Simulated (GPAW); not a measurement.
# An H-terminated Ge(111) film of 14 planes: surface electronic structure, part 3 of 3

Wanted: the bands by layer, the work function or ionisation potential, and valence spectra of an H-terminated Ge(111) film of 14 planes.

GPAW 26.7.0; DFT, PBEsol, PAW datasets of GPAW, plane waves, scalar-relativistic.

So far, gap on the k-mesh (eV): step 2 (relaxation) 0.249.

**3. Layer-resolved bands, DOS and potential (continued)**

The planar mean, electrostatic potential oscillates, so the rows of the table below give means over windows of 3.25 Å about each position, cut where the curve ends. Its maxima inside the range that stand out by 2 % of the span (Å: eV): 9.0: -13.0, 10.6: 1.97, 12.3: -12.4, 13.9: 2.02, 15.5: -12.5, 17.1: 1.99, 18.8: -12.5, 20.4: 1.99, 22.0: -12.5, 23.6: 2.02, 25.3: -12.4, 26.9: 1.97, 28.5: -13.0. Its minima: 8.7: -13.4, 9.2: -13.3, 12.0: -13.0, 12.5: -13.0, 15.2: -13.1, 15.8: -13.1, 18.5: -13.1, 19.0: -13.1, 21.7: -13.1, 22.3: -13.1, 25.0: -13.0, 25.6: -13.0, 28.3: -13.3, 28.8: -13.4.

From the valence-band maximum. Planar mean, electrostatic potential against z; means over each step:

```
z (Å)  planar mean, electrostatic potential (eV)
 1.62                                       4.26
 4.88                                       4.20
 8.12                                      -4.96
11.38                                      -5.75
14.62                                      -5.75
17.88                                      -5.77
21.12                                      -5.77
24.38                                      -5.71
27.62                                      -5.84
30.88                                       2.28
34.12                                       4.26
37.38                                       4.26
```

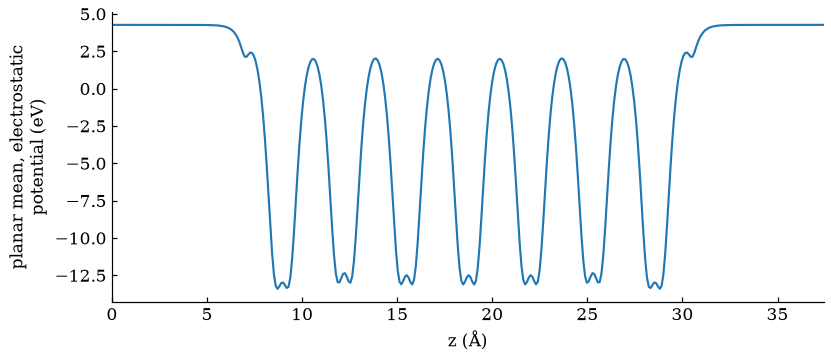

Planar mean, electrostatic potential against z.

The DOS has structure finer than the step of the table below, so its rows give means over 1 eV, whole bins alone (the curve runs from -13.9 to 3.28 eV). Peaks (eV: height): -4.2: 11.5, -3.5: 10.1, -2.6: 12.7, -2.3: 12, 2.0: 13.1, 2.5: 9.60, 3.1: 12.2.

The DOS by E, zero at the valence-band maximum; means over each step:

```
E (eV)  DOS (states/eV/cell)
   -13                 0.105
   -12                  2.35
   -11                  4.81
   -10                  5.30
    -9                  2.31
    -8                  3.99
    -7                  4.89
    -6                  2.08
    -5                  1.45
    -4                  7.88
    -3                  9.61
    -2                  8.54
    -1                  4.13
     0                 0.785
     1                  4.03
     2                  7.86
```

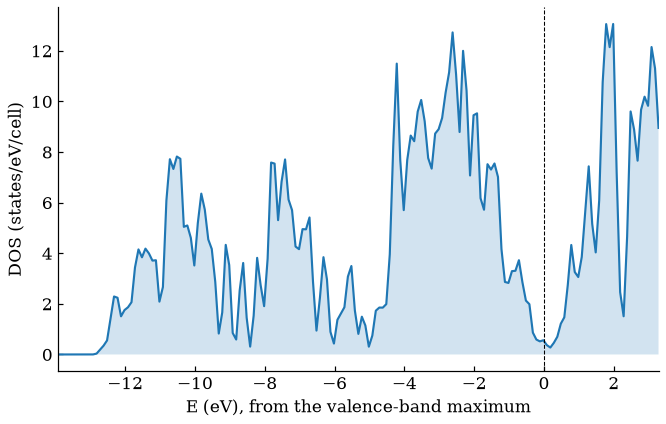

DOS, plotted against E.

Electrostatic potential energy averaged over the atom's compensation charge by atom:

```
atom  electrostatic potential energy averaged over the atom's compensation charge (eV)
  H1                                                                               -43
 Ge2                                                                              -112
 Ge3                                                                              -112
 Ge4                                                                              -112
 Ge5                                                                              -112
 Ge6                                                                              -112
 Ge7                                                                              -112
 Ge8                                                                              -112
 Ge9                                                                              -112
Ge10                                                                              -112
Ge11                                                                              -112
Ge12                                                                              -112
Ge13                                                                              -112
Ge14                                                                              -112
Ge15                                                                              -112
 H16                                                                               -43
```

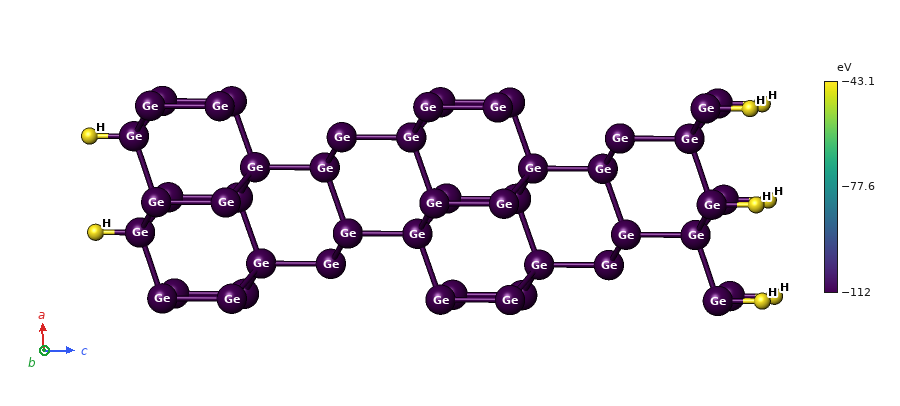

Atoms coloured by electrostatic potential energy averaged over the atom's compensation charge. 2×1×1 cells are drawn. Some periodic images of atoms are drawn too.

States with weight above 0.08 nearest the zero at K of the zone, within the window kept, -7.9 to 3.5 eV (levels that the program groups as degenerate share a row):

```
E (eV)  weight, total  weight, top  weight, middle
 -3.55           2.00         0.66            0.10
 -2.67           2.00         0.28            0.65
 -2.66           1.00         0.05            0.29
 -2.38           2.00         0.22            0.88
 -2.37           1.00         0.04            0.33
  1.68           1.00         0.07            0.42
  1.72           2.00         0.14            0.85
  2.34           1.00         0.16            0.18
  2.46           2.00         0.38            0.26
  3.38           2.00         0.45            0.53
```

States with weight above 0.08 nearest the zero at Γ of the zone, within the window kept, -7.9 to 3.5 eV (levels that the program groups as degenerate share a row):

```
E (eV)  weight, total  weight, top  weight, middle
 -0.77           2.00         0.46            0.71
 -0.62           1.00         0.18            0.31
 -0.48           2.00         0.44            0.61
 -0.20           2.00         0.33            0.35
  0.00           2.00         0.12            0.97
  0.25           1.00         0.04            0.58
  0.36           1.00         0.13            0.17
  0.46           1.00         0.27            0.34
  0.54           1.00         0.09            0.24
  0.71           1.00         0.26            0.33
```

States with weight above 0.08 nearest the zero at M of the zone, within the window kept, -7.9 to 3.5 eV (levels that the program groups as degenerate share a row):

```
E (eV)  weight, total  weight, top  weight, middle
 -1.64           1.00         0.15            0.18
 -1.42           1.00         0.05            0.51
  0.54           1.00         0.12            0.41
  0.77           1.00         0.03            0.57
  0.88           1.00         0.12            0.26
  1.03           1.00         0.10            0.34
  1.14           1.00         0.21            0.25
  1.21           1.00         0.22            0.09
  1.44           1.00         0.14            0.45
  1.57           1.00         0.17            0.37
```

The largest force component on a free atom is 0.016 eV/Å, so the atoms are at rest for these settings too.

**4. What came out**

```
ionisation potential          : 4.26 eV
electron affinity (Kohn–Sham) : 4.01 eV
```

**Reading.** The valence top of an H-terminated Ge(111) film of 14 planes lies 4.26 eV below the vacuum and the lowest empty level 4.01 eV. The gap on the path is direct at Γ. No level with weight over 0.3 between −3.0 and 3.0 eV at the labelled points has over 36 % of its weight in the top region and under 6 % in the middle, the test used here for a surface state; levels near these limits can still be surface states of a thicker slab. The affinity uses the Kohn–Sham gap, which is too small, so the true affinity is lower and the true ionisation potential usually higher.

What the underlying runs cost (GPAW, PBEsol, Ge7H, 16 atoms, k-mesh 6×6×1, cutoff 500 eV), all on 2 MPI ranks of Intel Xeon at 2.80GHz (Skylake/Cascade Lake), shared host:

| run | wall time |
| --- | --- |
| relaxation | 11 min |
| SCF and bands | 11 min |

[Logs are printed without paths, hosts, clocks, repeated set-up lines and the standing remarks that a program may print on its own settings, such as how far it seeks lower states.]

[Hosts, paths, dates, database ids (printed as entryN), source tags and the programs' standing remarks are cut or masked in the printed files.]

[Maps of the electrostatic potential energy from the unnamed code leave out the sawtooth potential of an applied field or a dipole correction, so their vacuum need not be flat; work functions include it.]
